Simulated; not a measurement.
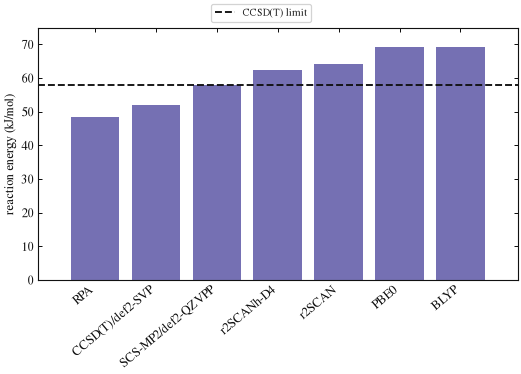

Electronic reaction energy of Si₂H₅Br ([SiH3][SiH2]Br) + CH₆BN (BNC) → CH₁₀BNSi₂ (BN(C)[SiH2][SiH3]) + HBr (Br) (SMILES in brackets) at several levels (functionals in def2-TZVPP unless a basis is named), isolated molecules at PBE0-D4 triple-zeta geometries, minima by their frequencies, no zero-point or thermal terms. The line is frozen-core CCSD(T) at the basis limit (MP2 extrapolated from triple and quadruple zeta, plus CCSD(T) less MP2 in a smaller set). RPA holds a correlation term that converges slowly with the basis, so part of the distance to the limit is basis error. No dispersion term is added to r2SCAN, PBE0 and BLYP. The distance of CCSD(T)/def2-SVP and SCS-MP2/def2-QZVPP to the limit includes basis error. The limit lies 6.0 kJ/mol from CCSD(T)/def2-TZVPP, so the line itself is uncertain by a part of that.

### Which level comes closest to the line (CCSD(T) limit), and which misses most?

Closest SCS-MP2/def2-QZVPP (57.8 kJ/mol), against 57.8 kJ/mol; farthest BLYP (69.2 kJ/mol).

### Give the values.

| level | kJ/mol | less CCSD(T) limit |
| --- | --- | --- |
| RPA | 48.3 | −9.4 |
| CCSD(T)/def2-SVP | 52.0 | −5.7 |
| SCS-MP2/def2-QZVPP | 57.8 | 0.0 |
| r2SCANh-D4 | 62.4 | 4.6 |
| r2SCAN | 64.3 | 6.5 |
| PBE0 | 69.1 | 11.3 |
| BLYP | 69.2 | 11.4 |
| CCSD(T) limit | 57.8 | 0.0 |

Caveats: no scalar relativity up to krypton; outer-core shells are correlated without core-valence functions, which makes the correlated values less sure; one conformer of each flexible molecule.
